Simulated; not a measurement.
## Nudged elastic band, with input and output: C$_{2}$H$_{7}$Al

The run: nudged elastic band of C$_{2}$H$_{7}$Al. Method and program: RKS PBE0-D4/6-31G*.

It belongs to a series of runs on one base structure; here: band between the two ends. Figures and captions count atoms from 1; the log counts them from 0 in places.

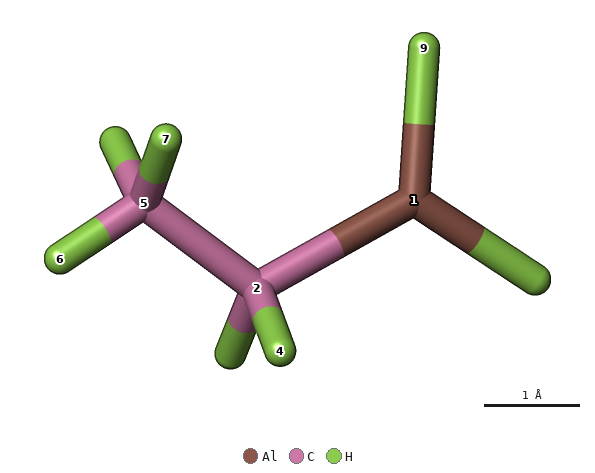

**Figure 1.** The input geometry (stick view, seen at a tilt; atoms are numbered from 1 in the order of the input). Sticks mark near contacts. Bond lengths as drawn: Al–C 1.97 Å, Al–H 1.60 Å, C–C 1.53 Å and C–H 1.10 Å.

Summary:

```tsv
quantity	value
outcome	converged
highest image above the start	2.495 eV
highest image above the end	1.658 eV
hardware	1 thread of Arm Neoverse V1, 24 GiB of memory available, shared host
wall time	4.2 min
peak memory	0.12 GiB
```

Whether the highest image is a saddle point, and of what order, was not checked.

The input:
```yaml
crystal:
  periodic: [false, false, false]
  atoms:
    - { symbol: Al, position_ang: [0.462858, 0.013107, -0.038316] }
    - { symbol: C, position_ang: [0.98419, 0.116319, 1.856856] }
    - { symbol: H, position_ang: [0.066025, 0.071753, 2.464111] }
    - { symbol: H, position_ang: [1.514492, -0.817298, 2.107493] }
    - { symbol: C, position_ang: [1.829666, 1.326905, 2.263298] }
    - { symbol: H, position_ang: [2.085513, 1.312223, 3.330833] }
    - { symbol: H, position_ang: [2.772369, 1.368788, 1.704426] }
    - { symbol: H, position_ang: [1.305477, 2.270616, 2.069265] }
    - { symbol: H, position_ang: [0.972488, 1.095448, -1.101231] }
    - { symbol: H, position_ang: [-0.487877, -1.167862, -0.548734] }
basis:
  gaussian: { orbitals: "6-31G*" }
hamiltonian:
  xc: pbe0
  dispersion: d4
neb:
  order_check: false
  images: 5
  f_tol: 0.05
  max_iterations: 60
  final_atoms:
    - { symbol: Al, position_ang: [-0.67724942, 0.75000106, -0.43468716] }
    - { symbol: C, position_ang: [1.86802163, -0.10603406, 1.40501487] }
    - { symbol: H, position_ang: [0.96076663, -0.69874552, 1.21671147] }
    - { symbol: H, position_ang: [2.47635264, -0.68960931, 2.10455796] }
    - { symbol: C, position_ang: [1.53035837, 1.25956244, 1.98371738] }
    - { symbol: H, position_ang: [0.94646357, 1.17297759, 2.90500981] }
    - { symbol: H, position_ang: [2.43601037, 1.83521821, 2.20205248] }
    - { symbol: H, position_ang: [0.94129288, 1.87106388, 1.27970251] }
    - { symbol: H, position_ang: [2.43091335, -0.02293539, 0.46906886] }
    - { symbol: H, position_ang: [-1.40772904, 0.21850009, 0.97685282] }
  initial_path:
    images:
      - { positions_ang: [[0.462858, 0.013107, -0.038316], [0.98419, 0.116319, 1.856856], [0.066025, 0.071753, 2.464111], [1.514492, -0.817298, 2.107493], [1.829666, 1.326905, 2.263298], [2.085513, 1.312223, 3.330833], [2.772369, 1.368788, 1.704426], [1.305477, 2.270616, 2.069265], [0.972488, 1.095448, -1.101231], [-0.487877, -1.167862, -0.548734]] }
      - { positions_ang: [[0.34146845, -0.01415191, -0.04132906], [1.10123365, 0.08201141, 1.81587399], [0.13857536, -0.01362701, 2.31902981], [1.6781399, -0.77974594, 2.15537015], [1.79082792, 1.36191672, 2.21820293], [2.1278278, 1.34838308, 3.26029767], [2.65002532, 1.53088345, 1.59308416], [1.13624909, 2.19961732, 2.10698225], [1.25535722, 0.67327459, -0.63428818], [-0.7145037, -0.79856272, -0.68522272]] }
      - { positions_ang: [[0.22007891, -0.04141082, -0.04434212], [1.21827729, 0.04770382, 1.77489199], [0.21112571, -0.09900701, 2.17394862], [1.8417878, -0.74219387, 2.20324731], [1.75198983, 1.39692844, 2.17310785], [2.1701426, 1.38454317, 3.18976234], [2.52768165, 1.6929789, 1.48174232], [0.96702118, 2.12861864, 2.14469951], [1.53822644, 0.25110118, -0.16734536], [-0.9411304, -0.42926344, -0.82171145]] }
      - { positions_ang: [[0.09868936, -0.06866973, -0.04735518], [1.33532094, 0.01339623, 1.73390998], [0.28367607, -0.18438702, 2.02886743], [2.00543569, -0.70464181, 2.25112446], [1.71315175, 1.43194016, 2.12801278], [2.21245739, 1.42070325, 3.119227], [2.40533797, 1.85507436, 1.37040048], [0.79779327, 2.05761995, 2.18241676], [1.82109565, -0.17107223, 0.29959746], [-1.1677571, -0.05996416, -0.95820017]] }
      - { positions_ang: [[-0.1599569, 0.20422053, -0.17646584], [1.51288784, -0.02641387, 1.62427828], [0.50937292, -0.35583985, 1.75814877], [2.16240801, -0.69963098, 2.20226896], [1.65222062, 1.37448092, 2.07991431], [1.79045945, 1.33812803, 3.04782127], [2.41556211, 1.84845564, 1.64761781], [0.84562647, 1.9954346, 1.88151201], [2.02436822, -0.12169328, 0.35608793], [-1.24774774, 0.03285726, -0.31318251]] }
      - { positions_ang: [[-0.41860316, 0.4771108, -0.3055765], [1.69045474, -0.06622396, 1.51464657], [0.73506978, -0.52729268, 1.48743012], [2.31938033, -0.69462014, 2.15341346], [1.5912895, 1.31702168, 2.03181585], [1.36846151, 1.25555281, 2.97641554], [2.42578624, 1.84183692, 1.92483515], [0.89345968, 1.93324924, 1.58060726], [2.22764079, -0.07231433, 0.4125784], [-1.32773839, 0.12567868, 0.33183515]] }
      - { positions_ang: [[-0.67724942, 0.75000106, -0.43468716], [1.86802163, -0.10603406, 1.40501487], [0.96076663, -0.69874552, 1.21671147], [2.47635264, -0.68960931, 2.10455796], [1.53035837, 1.25956244, 1.98371738], [0.94646357, 1.17297759, 2.90500981], [2.43601037, 1.83521821, 2.20205248], [0.94129288, 1.87106388, 1.27970251], [2.43091335, -0.02293539, 0.46906886], [-1.40772904, 0.21850009, 0.97685282]] }
```

Launch command:
```bash
dft run input.yaml --threads 1 --pin off --max-ram 2048MiB --backend cpu --events-out ev --progress --plain --runs-dir out
```

What the program printed:
```
Engine: dft, aarch64-unknown-linux-gnu
Functional definition: PBE0
  parameter a = 0.25
  parameter kappa = 0.804
  parameter beta = 0.06672455060314922
  exchange = (1 - a)*pbe_x(kappa = kappa, mu = beta*pi^2/3) + a*exact_x
  correlation = pbe_c(beta = beta)
738 factors; integrals over basis functions are off by at most 4.1e-4 eV
mean field evaluation 1: about -8773.2074 eV, gradient 4.5e1 eV
mean field evaluation 2: about -8770.6990 eV, gradient 5.3e1 eV
mean field evaluation 4: about -8778.1925 eV, gradient 1.2e0 eV
mean field evaluation 8: about -8778.1940 eV, gradient 4.7e-3 eV
mean field -8778.19400369 eV, -322.5926795620 hartree, gradient 8.4e-6 eV, S^2 0.000000; 0 other end points of the search recorded, 0 dependent functions left out
the calculation of the forces begins
reference -8778.19403382 eV, -322.5926806694 hartree; 16, 16 occupied and 47, 47 virtual orbitals, 738 factors
738 factors; integrals over basis functions are off by at most 5.4e-4 eV
mean field evaluation 16: about -8777.3243 eV, gradient 2.0e0 eV
mean field -8777.33041707 eV, -322.5609433390 hartree, gradient 5.7e-5 eV, S^2 0.000000; 0 other end points of the search recorded, 0 dependent functions left out
[... from here on the field's lines of each further geometry are left out, up to the last ...]
NEB iter   1: max|band force component| = 1.934e1 eV/Å  barrier→ = 7.4887 eV  barrier← = 6.6513 eV  Δτ_max = 0.1996 Å  (216 SCF iters)
NEB iter   2: max|band force component| = 7.905e0 eV/Å  barrier→ = 3.9227 eV  barrier← = 3.0854 eV  Δτ_max = 0.1988 Å  (137 SCF iters)
NEB iter   3: max|band force component| = 3.512e0 eV/Å  barrier→ = 3.5380 eV  barrier← = 2.7007 eV  Δτ_max = 0.2000 Å  (128 SCF iters)
NEB iter   4: max|band force component| = 1.958e0 eV/Å  barrier→ = 3.1055 eV  barrier← = 2.2682 eV  Δτ_max = 0.2000 Å  (125 SCF iters)
NEB iter   5: max|band force component| = 8.274e-1 eV/Å  barrier→ = 3.0376 eV  barrier← = 2.2002 eV  Δτ_max = 0.2000 Å  (121 SCF iters)
NEB iter   6: max|band force component| = 8.308e-1 eV/Å  barrier→ = 2.4901 eV  barrier← = 1.6527 eV  Δτ_max = 0.2000 Å  (125 SCF iters)
NEB iter   7: max|band force component| = 1.502e0 eV/Å  barrier→ = 1.8641 eV  barrier← = 1.0268 eV  Δτ_max = 0.1004 Å  (121 SCF iters)
NEB iter   8: max|band force component| = 7.425e-1 eV/Å  barrier→ = 1.5848 eV  barrier← = 0.7475 eV  Δτ_max = 0.1678 Å  (118 SCF iters)
NEB iter   9: max|band force component| = 2.045e0 eV/Å  barrier→ = 1.4754 eV  barrier← = 0.6381 eV  CI = image 4  Δτ_max = 0.2000 Å  (122 SCF iters)
NEB iter  10: max|band force component| = 1.871e0 eV/Å  barrier→ = 1.5663 eV  barrier← = 0.7290 eV  CI = image 4  Δτ_max = 0.2000 Å  (115 SCF iters)
NEB iter  11: max|band force component| = 2.090e0 eV/Å  barrier→ = 2.0391 eV  barrier← = 1.2018 eV  CI = image 4  Δτ_max = 0.2000 Å  (115 SCF iters)
NEB iter  12: max|band force component| = 2.481e0 eV/Å  barrier→ = 2.4602 eV  barrier← = 1.6228 eV  CI = image 4  Δτ_max = 0.2000 Å  (115 SCF iters)
NEB iter  13: max|band force component| = 2.250e0 eV/Å  barrier→ = 2.7300 eV  barrier← = 1.8926 eV  CI = image 4  Δτ_max = 0.1982 Å  (118 SCF iters)
NEB iter  14: max|band force component| = 1.298e0 eV/Å  barrier→ = 2.6688 eV  barrier← = 1.8315 eV  CI = image 4  Δτ_max = 0.1998 Å  (118 SCF iters)
NEB iter  15: max|band force component| = 1.598e0 eV/Å  barrier→ = 2.6032 eV  barrier← = 1.7659 eV  CI = image 4  Δτ_max = 0.1912 Å  (117 SCF iters)
NEB iter  16: max|band force component| = 1.368e0 eV/Å  barrier→ = 2.5565 eV  barrier← = 1.7191 eV  CI = image 4  Δτ_max = 0.1484 Å  (118 SCF iters)
NEB iter  17: max|band force component| = 8.704e-1 eV/Å  barrier→ = 2.5204 eV  barrier← = 1.6830 eV  CI = image 4  Δτ_max = 0.0698 Å  (117 SCF iters)
NEB iter  18: max|band force component| = 2.519e-1 eV/Å  barrier→ = 2.4985 eV  barrier← = 1.6612 eV  CI = image 4  Δτ_max = 0.0965 Å  (110 SCF iters)
NEB iter  19: max|band force component| = 1.206e-1 eV/Å  barrier→ = 2.4959 eV  barrier← = 1.6586 eV  CI = image 4  Δτ_max = 0.0101 Å  (110 SCF iters)
NEB iter  20: max|band force component| = 5.607e-2 eV/Å  barrier→ = 2.4950 eV  barrier← = 1.6577 eV  CI = image 4  Δτ_max = 0.0073 Å  (101 SCF iters)
the calculation of the forces begins
reference -8777.24847609 eV, -322.5579320637 hartree; 16, 16 occupied and 47, 47 virtual orbitals, 738 factors
738 factors; integrals over basis functions are off by at most 4.9e-4 eV
mean field -8775.68663947 eV, -322.5005356265 hartree, gradient 9.6e-6 eV, S^2 0.000000; 1 other end points of the search recorded, 0 dependent functions left out
the calculation of the forces begins
reference -8775.68666680 eV, -322.5005366307 hartree; 16, 16 occupied and 47, 47 virtual orbitals, 738 factors
NEB iter  21: max|band force component| = 2.277e-2 eV/Å  barrier→ = 2.4950 eV  barrier← = 1.6576 eV  CI = image 4  Δτ_max = 0.0000 Å  (214 SCF iters)
```

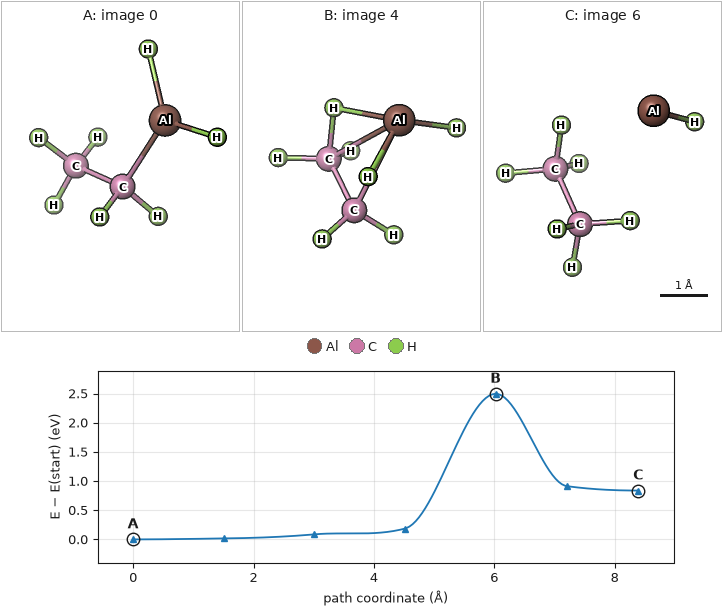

**Figure 2.** Images of the last band (counted from 0; ball-and-stick, seen at a tilt) above the energy along the path; the line is a cubic interpolation that uses the forces. The highest image is number 4, 2.495 eV above the start and 1.658 eV above the end (the climbing image); the end lies 0.837 eV above the start. The path is 8.39 Å long. The band converged in 21 iterations.

```
Total energy: -8775.82148607 eV, -322.5054911476 hartree
Atom 0 at     0.327273     0.708707    -0.027887 Å, force    -0.009049     0.004197     0.005369 eV/Å
Atom 1 at     1.543735    -0.194956     1.750746 Å, force    -0.009636     0.006629    -0.012844 eV/Å
Atom 2 at     0.813421    -0.832919     2.236719 Å, force    -0.001648    -0.008222    -0.004010 eV/Å
Atom 3 at     2.529578    -0.634216     1.638622 Å, force     0.003352     0.001506     0.007524 eV/Å
Atom 4 at     1.467496     1.240274     1.984607 Å, force     0.011929     0.018849     0.009521 eV/Å
Atom 5 at     0.696040     1.553474     2.689246 Å, force    -0.001739    -0.004780     0.001247 eV/Å
Atom 6 at     2.422555     1.734509     2.180354 Å, force     0.001966     0.000888    -0.003381 eV/Å
Atom 7 at     1.195957     1.905881     0.974714 Å, force     0.000150     0.000489     0.005517 eV/Å
Atom 8 at     1.548325    -0.327878    -0.075797 Å, force     0.005516    -0.018472    -0.004899 eV/Å
Atom 9 at    -1.039180     0.437125     0.756677 Å, force    -0.000841    -0.001084    -0.004044 eV/Å
Dipole moment:     0.178937     0.059746     0.327422 e Å
this run last wrote the band of iteration 21 to [file]
```

The last band as extended XYZ (Å, eV, eV/Å):
```
10
Properties=species:S:1:pos:R:3:forces:R:3 image=0 energy=-8778.31641
Al    0.4629    0.0131   -0.0383   -0.0044   0.0109  -0.0101
C     0.9842    0.1163    1.8569    0.0008  -0.0195   0.0103
H     0.0660    0.0718    2.4641    0.0130   0.0002  -0.0116
H     1.5145   -0.8173    2.1075   -0.0129   0.0220  -0.0048
C     1.8297    1.3269    2.2633    0.0061   0.0127  -0.0076
H     2.0855    1.3122    3.3308   -0.0015   0.0009  -0.0101
H     2.7724    1.3688    1.7044   -0.0183  -0.0012   0.0092
H     1.3055    2.2706    2.0693    0.0110  -0.0183   0.0047
H     0.9725    1.0954   -1.1012    0.0048   0.0001   0.0113
H    -0.4879   -1.1679   -0.5487    0.0015  -0.0077   0.0087
10
Properties=species:S:1:pos:R:3:forces:R:3 image=1 energy=-8778.29989
Al    0.5223   -0.0219   -0.0342   -0.0005  -0.0002  -0.0009
C     1.0771    0.0366    1.8549   -0.0029   0.0033   0.0003
H     0.2295   -0.2094    2.5077   -0.0036   0.0035  -0.0001
H     1.8197   -0.7595    2.0206   -0.0039  -0.0016   0.0014
C     1.6899    1.3831    2.2682    0.0020   0.0002   0.0007
H     2.0193    1.3786    3.3150    0.0065  -0.0016   0.0001
H     2.5629    1.6366    1.6552    0.0000  -0.0008  -0.0036
H     0.9738    2.2080    2.1662    0.0010   0.0014   0.0046
H     1.5812    0.3373   -1.1784    0.0014   0.0062   0.0014
H    -0.9705   -0.3994   -0.4672    0.0000  -0.0105  -0.0037
10
Properties=species:S:1:pos:R:3:forces:R:3 image=2 energy=-8778.22955
Al    0.6037   -0.0861    0.0314    0.0076  -0.0100  -0.0151
C     1.2374   -0.0742    1.8873   -0.0057   0.0116  -0.0002
H     0.4462   -0.4336    2.5568   -0.0196   0.0123  -0.0144
H     2.1201   -0.6928    2.0795   -0.0113   0.0024   0.0133
C     1.5462    1.4101    2.1890    0.0024   0.0104   0.0116
H     1.3760    1.6640    3.2410    0.0508  -0.0097   0.0452
H     2.5883    1.6532    1.9583    0.0088   0.0017  -0.0384
H     0.9257    2.1141    1.6116   -0.0424   0.0184   0.0416
H     1.5530   -0.3853   -1.2186    0.0032  -0.0188  -0.0167
H    -0.8912    0.4205   -0.2282    0.0062  -0.0183  -0.0268
10
Properties=species:S:1:pos:R:3:forces:R:3 image=3 energy=-8778.12934
Al    0.4928    0.0139    0.2053   -0.0146  -0.2133   0.1096
C     1.2907   -0.1899    1.9545   -0.0287   0.0087   0.0406
H     0.6717   -0.5517    2.7736    0.0394   0.0492   0.1594
H     2.2364   -0.7386    1.9418   -0.0335   0.0071   0.0138
C     1.5224    1.3382    2.0301    0.0068   0.0067   0.0138
H     0.7394    1.8299    2.6132    0.0211   0.0426   0.0235
H     2.5000    1.6157    2.4363    0.0101  -0.0043   0.0671
H     1.5020    1.8521    1.0340    0.0310   0.0065   0.0531
H     1.5161   -0.2234   -0.9751   -0.0251   0.0922  -0.3468
H    -0.9661    0.6438    0.0942   -0.0064   0.0047  -0.1342
10
Properties=species:S:1:pos:R:3:forces:R:3 image=4 energy=-8775.82146
Al    0.3273    0.7087   -0.0279   -0.0090   0.0042   0.0054
C     1.5437   -0.1950    1.7507   -0.0096   0.0066  -0.0128
H     0.8134   -0.8329    2.2367   -0.0016  -0.0082  -0.0040
H     2.5296   -0.6342    1.6386    0.0034   0.0015   0.0075
C     1.4675    1.2403    1.9846    0.0119   0.0188   0.0095
H     0.6960    1.5535    2.6892   -0.0017  -0.0048   0.0012
H     2.4226    1.7345    2.1804    0.0020   0.0009  -0.0034
H     1.1960    1.9059    0.9747    0.0001   0.0005   0.0055
H     1.5483   -0.3279   -0.0758    0.0055  -0.0185  -0.0049
H    -1.0392    0.4371    0.7567   -0.0008  -0.0011  -0.0040
10
Properties=species:S:1:pos:R:3:forces:R:3 image=5 energy=-8777.40426
Al   -0.2278    0.8391   -0.5444   -0.0837   0.0202  -0.0883
C     1.7170   -0.1612    1.5238    0.0155  -0.0002  -0.0267
H     0.9296   -0.8294    1.8812   -0.0051   0.0125  -0.0449
H     2.6777   -0.5511    1.8716    0.0065  -0.0059   0.0544
C     1.4927    1.2782    1.9777    0.0115   0.0018  -0.0044
H     0.9479    1.3298    2.9236    0.0489  -0.0146   0.0254
H     2.4353    1.8219    2.0871    0.0162   0.0055  -0.0216
H     0.9043    1.8691    1.2492   -0.0238  -0.0065   0.0303
H     1.7599   -0.2398    0.4186    0.0285  -0.0067   0.0894
H    -1.1315    0.2334    0.7196   -0.0146  -0.0062  -0.0135
10
Properties=species:S:1:pos:R:3:forces:R:3 image=6 energy=-8777.47908
Al   -0.6772    0.7500   -0.4347   -0.0144  -0.0063   0.0223
C     1.8680   -0.1060    1.4050    0.0161   0.0123  -0.0001
H     0.9608   -0.6987    1.2167    0.0071  -0.0060   0.0060
H     2.4764   -0.6896    2.1046   -0.0111  -0.0037  -0.0044
C     1.5304    1.2596    1.9837   -0.0154  -0.0018   0.0050
H     0.9465    1.1730    2.9050    0.0073   0.0024  -0.0080
H     2.4360    1.8352    2.2021   -0.0095  -0.0032  -0.0025
H     0.9413    1.8711    1.2797    0.0111  -0.0003   0.0028
H     2.4309   -0.0229    0.4691   -0.0032  -0.0023   0.0007
H    -1.4077    0.2185    0.9769    0.0119   0.0090  -0.0218
```
